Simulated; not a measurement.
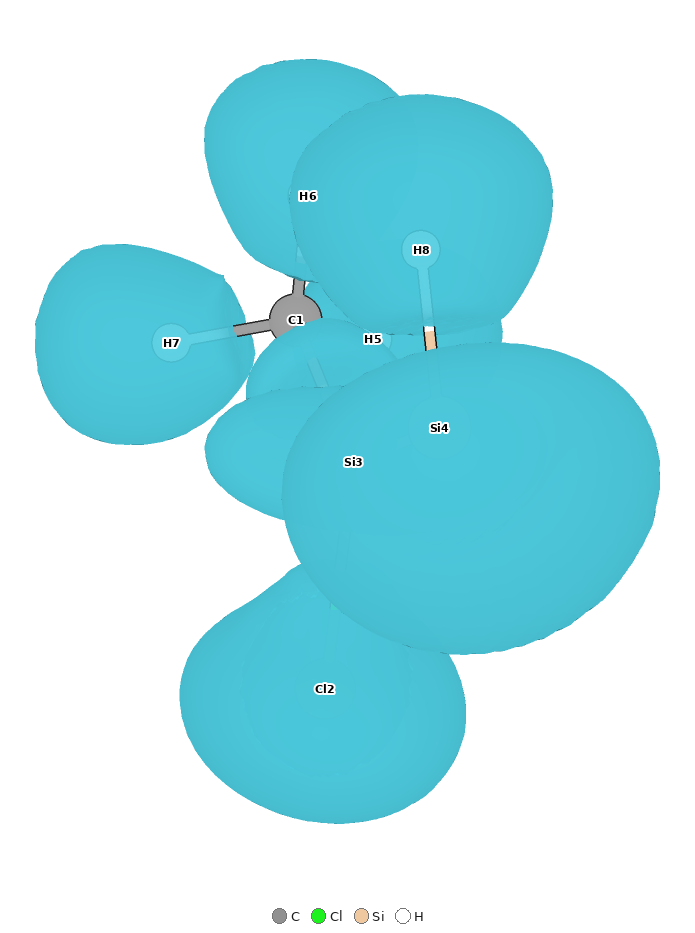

Figure. CH$_{4}$ClSi$_{2}$ (doublet). Isosurface of the ELF at 0.8 (cyan), seen at an oblique angle. Core shells and regions of very low density are left out.

Geometry: PBE0-D3(BJ)/def2-SVP.

These are results of an electronic-structure code, isolated molecule in a Gaussian basis; Kohn-Sham density functional theory, functional PBE0, not measurements.

```xyz
8

C     0.0672    0.4154    1.3483
Cl   -2.2985    1.3548   -0.4969
Si   -1.3868   -0.2805    0.3973
Si   -2.2044   -2.3804    0.1078
H     0.7471    0.9441    0.6608
H     0.6165   -0.3887    1.8585
H    -0.2868    1.1463    2.0932
H    -1.0130   -2.7377    1.0218
```

Describe the localisation domains.

The ELF exceeds this value in one region between bonded C–Si atoms (shared pairs), one region between bonded Si–Si atoms (shared pairs), four regions around hydrogen nuclei, one region on Cl in which the atom's valence shell and bonds are merged and one lobe on Si, pointing away from the bonds (non-bonding electrons). Along the contacts the grid gives the following. C–Si (1.87 Å): the ELF peaks at about 0.95 between the atoms (a covalent bond). Si–Cl (2.07 Å): the ELF peaks at about 0.85 between the atoms, as expected for a shared but strongly polarised pair.

Timing: the run behind this (8 atoms in its input) took 6.9 s on 2 threads of Intel Xeon 6975P-C (Granite Rapids). Launch command: `dft run input.yaml --threads 2 --pin off --max-ram 4350MiB --events-out events.jsonl --progress --plain --runs-dir runs`. The host was shared, so the time is rough. The program was a development build.
